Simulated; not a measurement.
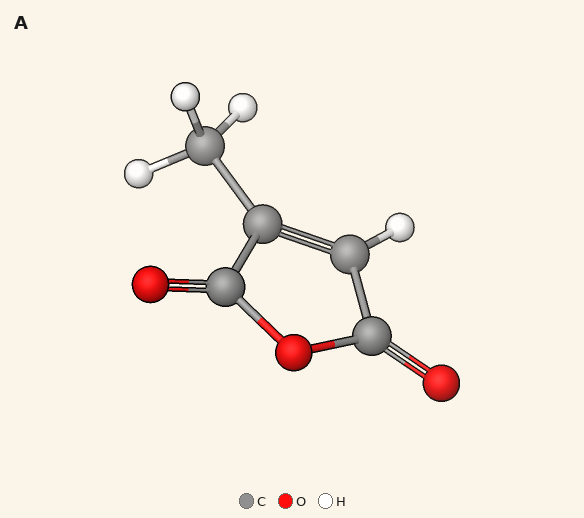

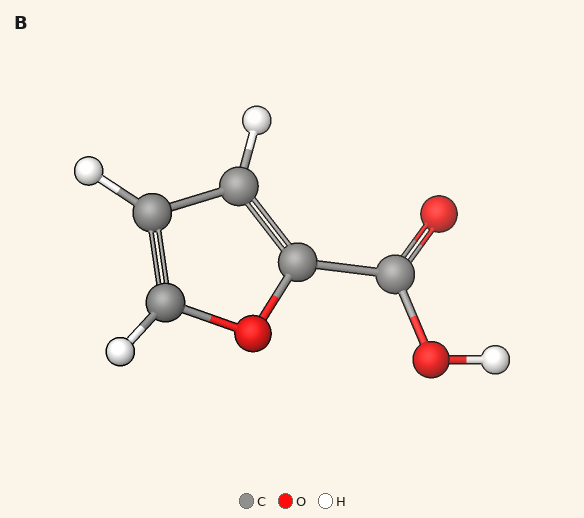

2 stationary structures of one formula. Geometries: PBE0-D4/def2-TZVP. Electronic energies: CCSD(T)/CBS (MP2 limit from def2-TZVPP and def2-QZVPP plus CCSD(T) − MP2), without zero-point energy. Each is one conformer, not always the lowest.

> Are they conformers, stereoisomers or constitutional isomers?

They are constitutional isomers of C5H4O3: A `CC1=CC(=O)OC1=O`, B `O=C(O)c1ccco1`.

> Which structure is the most stable?

A is lowest (a minimum); B lies 37.4 kJ/mol above it (a minimum).

Give E(B) − E(A) in kJ/mol at these levels too: ωB97M-V/def2-TZVPP; direct RPA on PBE orbitals (frozen core)/def2-TZVPP; ωB97X-V/def2-TZVPP; CAM-B3LYP-D4/def2-TZVPP; SPW92 (LDA)/def2-TZVPP; B97M-V/def2-TZVPP; r2SCAN-D4/def2-TZVPP; revPBE-D4/def2-TZVPP.

```csv
level,E(B) − E(A) (kJ/mol)
ωB97M-V/def2-TZVPP,+36.9
direct RPA on PBE orbitals (frozen core)/def2-TZVPP,+46.5
ωB97X-V/def2-TZVPP,+42.6
CAM-B3LYP-D4/def2-TZVPP,+36.2
SPW92 (LDA)/def2-TZVPP,+14.8
B97M-V/def2-TZVPP,+41.2
r2SCAN-D4/def2-TZVPP,+36.7
revPBE-D4/def2-TZVPP,+40.0
```

Timing: 16 of the runs behind this (inputs of 12 atoms) needed 2.7 to 14 s of wall time each (median 6.8 s), on one NVIDIA H100 GPU, with 2 threads of AMD EPYC 7R13. The hosts and some GPUs were shared, and the program was a development build.
